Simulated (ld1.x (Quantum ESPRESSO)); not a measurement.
## Run report: Cm, pseudopotential generation

- system: curium (Cm, Z = 96), core [Xe] 4f14 5d10, reference valence 5f7 6s2 6p6 6d1 7s2 7p0, valence charge 18.
- method: TM potential, PBEsol, scalar-relativistic, made with ld1.x (Quantum ESPRESSO) 7.5

Input:
```
 &input
   title='Cm', zed=96., rel=1, dft='PBESOL', iswitch=3,
   config='[Rn] 5f7 6d1 7s2 7p0',
   nld=4, rlderiv=3.70, eminld=-6.0, emaxld=5.0, deld=0.02
 /
 &inputp
   pseudotype=2, tm=.true., lloc=-1, rcloc=2.50,
   nlcc=.false.,
   file_pseudopw='Cm.UPF', file_wfcaegen='ae.wfc', file_wfcncgen='nc.wfc', file_beta='beta', file_chi='chi'
 /
4
6S  1  0   2.00   0.00  2.00  2.00  0.0
6P  2  1   6.00   0.00  2.80  2.80  0.0
6D  3  2   1.00   0.00  3.40  3.40  0.0
5F  4  3   7.00   0.00  1.60  1.60  0.0
 &test
   configts(1)='5f7 6s2 6p6 6d1 7s2 7p0'
 /
```

Run as:
```bash
ld1.x < Cm.in > Cm.out
```

Log:
```
     Program LD1 v.7.5
     --------------------------- All-electron run ----------------------------

     Cm
     scalar relativistic calculation

     atomic number is 96.00
     dft =PBESOL   lsd =0 sic =0 latt =0  beta=0.20 tr2=1.0E-14
     Exchange-correlation= PBESOL
                           (   1   4  10   8   0   0   0)
     mesh =1295 r(mesh) = 100.54967 a.u. xmin = -7.00 dx = 0.01250
     1 Ry =  13.60569312 eV, c = 137.03599908

     n l     nl                  e(Ry)          e(Ha)          e(eV)
     1 0     1S 1( 2.00)     -9477.2735     -4738.6367   -128944.8743
     2 0     2S 1( 2.00)     -1801.6485      -900.8243    -24512.6771
     2 1     2P 1( 6.00)     -1471.5662      -735.7831    -20021.6783
     3 0     3S 1( 2.00)      -461.2860      -230.6430     -6276.1163
     3 1     3P 1( 6.00)      -370.6799      -185.3400     -5043.3570
     4 0     4S 1( 2.00)      -120.6383       -60.3191     -1641.3671
     4 1     4P 1( 6.00)       -91.1219       -45.5609     -1239.7766
     3 2     3D 1(10.00)      -297.6496      -148.8248     -4049.7289
     5 0     5S 1( 2.00)       -27.5107       -13.7554      -374.3027
     5 1     5P 1( 6.00)       -18.1828        -9.0914      -247.3902
     4 2     4D 1(10.00)       -63.3572       -31.6786      -862.0183
     6 0     6S 1( 2.00)        -4.1240        -2.0620       -56.1099
     5 2     5D 1(10.00)        -8.8917        -4.4459      -120.9781
     4 3     4F 1(14.00)       -34.5700       -17.2850      -470.3491
     6 1     6P 1( 6.00)        -1.9092        -0.9546       -25.9759
     5 3     5F 1( 7.00)        -0.5004        -0.2502        -6.8079
     6 2     6D 1( 1.00)        -0.1493        -0.0747        -2.0316
     7 0     7S 1( 2.00)        -0.3350        -0.1675        -4.5577
     7 1     7P 1( 0.00)        -0.0795        -0.0398        -1.0823

     final scf error:  5.2E-15 reached in  29 iterations

     Etot =  -62436.475994 Ry,  -31218.237997 Ha, -849491.532059 eV

     Ekin =   75004.784873 Ry,   37502.392436 Ha, 1020492.085738 eV
     Encl = -159498.753442 Ry,  -79749.376721 Ha,-2170091.092827 eV
     Eh   =   23062.797277 Ry,   11531.398639 Ha,  313785.342315 eV
     Exc  =   -1005.304703 Ry,    -502.652352 Ha,  -13677.867284 eV

     normalization and overlap integrals

     s(1S/1S) =  1.000000  <r> =   0.0128  <r2> =    0.0002  r(max) =   0.0075
     s(2S/2S) =  1.000000  <r> =   0.0536  <r2> =    0.0034  r(max) =   0.0450
     s(2P/2P) =  1.000000  <r> =   0.0507  <r2> =    0.0031  r(max) =   0.0392
     s(3S/3S) =  1.000000  <r> =   0.1386  <r2> =    0.0220  r(max) =   0.1285
     s(3P/3P) =  1.000000  <r> =   0.1439  <r2> =    0.0241  r(max) =   0.1318
     s(4S/4S) =  1.000000  <r> =   0.2987  <r2> =    0.1006  r(max) =   0.2860
     s(4P/4P) =  1.000000  <r> =   0.3239  <r2> =    0.1190  r(max) =   0.3082
     s(3D/3D) =  1.000000  <r> =   0.1312  <r2> =    0.0201  r(max) =   0.1079
     s(5S/5S) =  1.000000  <r> =   0.6126  <r2> =    0.4194  r(max) =   0.5831
     s(5P/5P) =  1.000000  <r> =   0.6923  <r2> =    0.5377  r(max) =   0.6526
     s(4D/4D) =  1.000000  <r> =   0.3352  <r2> =    0.1291  r(max) =   0.3082
     s(6S/6S) =  1.000000  <r> =   1.3429  <r2> =    2.0150  r(max) =   1.2345
     s(5D/5D) =  1.000000  <r> =   0.8044  <r2> =    0.7346  r(max) =   0.7303
     s(4F/4F) =  1.000000  <r> =   0.3275  <r2> =    0.1250  r(max) =   0.2653
     s(6P/6P) =  1.000000  <r> =   1.6820  <r2> =    3.1907  r(max) =   1.4891
     s(5F/5F) =  1.000000  <r> =   1.2311  <r2> =    1.8773  r(max) =   0.9145
     s(6D/6D) =  1.000000  <r> =   3.1857  <r2> =   12.4097  r(max) =   2.2494
     s(7S/7S) =  1.000000  <r> =   3.8077  <r2> =   16.4312  r(max) =   3.2322
     s(7P/7P) =  1.000000  <r> =   5.9176  <r2> =   40.5997  r(max) =   4.7619

     ------------------------ End of All-electron run ------------------------

     --------------------- Generating NC pseudopotential ---------------------

      Generating local potential from pseudized AE potential:
      Matching radius rcloc =   2.5000

      Local pseudo, rcloc= 2.486 Estimated cut-off energy=     4.08 Ry

      Wfc   6S  rcut= 1.985  Using Troullier-Martins method

      Wfc   6P  rcut= 2.817  Using Troullier-Martins method

      Wfc   6D  rcut= 3.441  Using Troullier-Martins method

      Wfc   5F  rcut= 1.585  Using Troullier-Martins method

       Warning: n=2, l=0 expected 1 nodes, found 2
       Setting wfc to zero for this iteration
       (This warning will only be printed once per wavefunction)

     ------------------- End of pseudopotential generation -------------------

     --------------------------- All-electron run ----------------------------

     Cm
     scalar relativistic calculation

     atomic number is 96.00
     dft =PBESOL   lsd =0 sic =0 latt =0  beta=0.20 tr2=1.0E-14
     Exchange-correlation= PBESOL
                           (   1   4  10   8   0   0   0)
     mesh =1295 r(mesh) = 100.54967 a.u. xmin = -7.00 dx = 0.01250
     1 Ry =  13.60569312 eV, c = 137.03599908

     n l     nl                  e(Ry)          e(Ha)          e(eV)
     1 0     1S 1( 2.00)     -9477.2735     -4738.6367   -128944.8743
     2 0     2S 1( 2.00)     -1801.6485      -900.8243    -24512.6771
     2 1     2P 1( 6.00)     -1471.5662      -735.7831    -20021.6783
     3 0     3S 1( 2.00)      -461.2860      -230.6430     -6276.1163
     3 1     3P 1( 6.00)      -370.6799      -185.3400     -5043.3570
     4 0     4S 1( 2.00)      -120.6383       -60.3191     -1641.3671
     4 1     4P 1( 6.00)       -91.1219       -45.5609     -1239.7766
     3 2     3D 1(10.00)      -297.6496      -148.8248     -4049.7289
     5 0     5S 1( 2.00)       -27.5107       -13.7554      -374.3027
     5 1     5P 1( 6.00)       -18.1828        -9.0914      -247.3902
     4 2     4D 1(10.00)       -63.3572       -31.6786      -862.0183
     6 0     6S 1( 2.00)        -4.1240        -2.0620       -56.1099
     5 2     5D 1(10.00)        -8.8917        -4.4459      -120.9781
     4 3     4F 1(14.00)       -34.5700       -17.2850      -470.3491
     6 1     6P 1( 6.00)        -1.9092        -0.9546       -25.9759
     5 3     5F 1( 7.00)        -0.5004        -0.2502        -6.8079
     6 2     6D 1( 1.00)        -0.1493        -0.0747        -2.0316
     7 0     7S 1( 2.00)        -0.3350        -0.1675        -4.5577
     7 1     7P 1( 0.00)        -0.0795        -0.0398        -1.0823

     final scf error:  5.2E-15 reached in  29 iterations

     Etot =  -62436.475994 Ry,  -31218.237997 Ha, -849491.532059 eV

     Ekin =   75004.784873 Ry,   37502.392436 Ha, 1020492.085738 eV
     Encl = -159498.753442 Ry,  -79749.376721 Ha,-2170091.092827 eV
     Eh   =   23062.797277 Ry,   11531.398639 Ha,  313785.342315 eV
     Exc  =   -1005.304703 Ry,    -502.652352 Ha,  -13677.867284 eV

     normalization and overlap integrals

     s(1S/1S) =  1.000000  <r> =   0.0128  <r2> =    0.0002  r(max) =   0.0075
     s(2S/2S) =  1.000000  <r> =   0.0536  <r2> =    0.0034  r(max) =   0.0450
     s(2P/2P) =  1.000000  <r> =   0.0507  <r2> =    0.0031  r(max) =   0.0392
     s(3S/3S) =  1.000000  <r> =   0.1386  <r2> =    0.0220  r(max) =   0.1285
     s(3P/3P) =  1.000000  <r> =   0.1439  <r2> =    0.0241  r(max) =   0.1318
     s(4S/4S) =  1.000000  <r> =   0.2987  <r2> =    0.1006  r(max) =   0.2860
     s(4P/4P) =  1.000000  <r> =   0.3239  <r2> =    0.1190  r(max) =   0.3082
     s(3D/3D) =  1.000000  <r> =   0.1312  <r2> =    0.0201  r(max) =   0.1079
     s(5S/5S) =  1.000000  <r> =   0.6126  <r2> =    0.4194  r(max) =   0.5831
     s(5P/5P) =  1.000000  <r> =   0.6923  <r2> =    0.5377  r(max) =   0.6526
     s(4D/4D) =  1.000000  <r> =   0.3352  <r2> =    0.1291  r(max) =   0.3082
     s(6S/6S) =  1.000000  <r> =   1.3429  <r2> =    2.0150  r(max) =   1.2345
     s(5D/5D) =  1.000000  <r> =   0.8044  <r2> =    0.7346  r(max) =   0.7303
     s(4F/4F) =  1.000000  <r> =   0.3275  <r2> =    0.1250  r(max) =   0.2653
     s(6P/6P) =  1.000000  <r> =   1.6820  <r2> =    3.1907  r(max) =   1.4891
     s(5F/5F) =  1.000000  <r> =   1.2311  <r2> =    1.8773  r(max) =   0.9145
     s(6D/6D) =  1.000000  <r> =   3.1857  <r2> =   12.4097  r(max) =   2.2494
     s(7S/7S) =  1.000000  <r> =   3.8077  <r2> =   16.4312  r(max) =   3.2322
     s(7P/7P) =  1.000000  <r> =   5.9176  <r2> =   40.5997  r(max) =   4.7619

     ------------------------ End of All-electron run ------------------------

     Computing logarithmic derivative in   3.68556

       Warning: n=1, l=0 expected 0 nodes, found 1
       Setting wfc to zero for this iteration
       (This warning will only be printed once per wavefunction)

       Warning: n=4, l=3 expected 0 nodes, found 1
       Setting wfc to zero for this iteration
       (This warning will only be printed once per wavefunction)

       Warning: n=2, l=1 expected 0 nodes, found 1
       Setting wfc to zero for this iteration
       (This warning will only be printed once per wavefunction)

       Warning: n=3, l=2 expected 0 nodes, found 1
       Setting wfc to zero for this iteration
       (This warning will only be printed once per wavefunction)

 %%%%%%%%%%%%%%%%%%%%%%%%%%%%%%%%%%%%%%%%%%%%%%%%%%%%%%%%%%%%%%%%%%%%%%%%%%%%%%
     Error in routine run_pseudo (1):
     Errors in PS-KS equation
 %%%%%%%%%%%%%%%%%%%%%%%%%%%%%%%%%%%%%%%%%%%%%%%%%%%%%%%%%%%%%%%%%%%%%%%%%%%%%%

     stopping ...
```

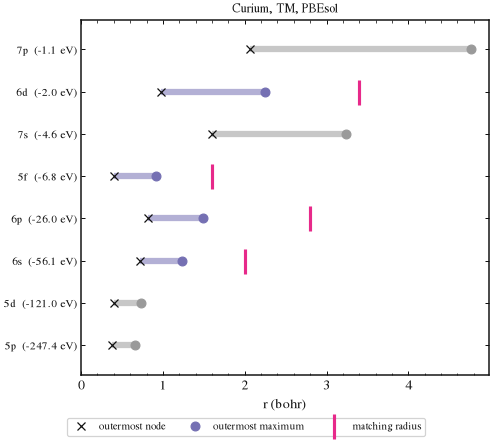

Figure 1. Outer shells of the all-electron reference atom: each bar runs from the outermost node (or the nucleus) to the outermost maximum of u(r); the tick is the radius chosen for the pseudo-wave. Shells without a tick have no pseudo-wave of their own. Levels, nodes and maxima are from ld1.x, scalar-relativistic.

- Radii against the shells: 6s: 2.00 bohr, outside the maximum; 6p: 2.80 bohr, outside the maximum; 5f: 1.60 bohr, outside the maximum; 6d: 3.40 bohr, outside the maximum.

Outcome:

- outcome: ended with an error
- hardware: 1 CPU thread, shared host
- wall time: 1.2 s

What went wrong:

The generator stopped with the message “run_pseudo: Errors in PS-KS equation”. In words: the pseudo-atom solver did not find the valence states with the expected number of nodes, which is the usual sign of a ghost state.
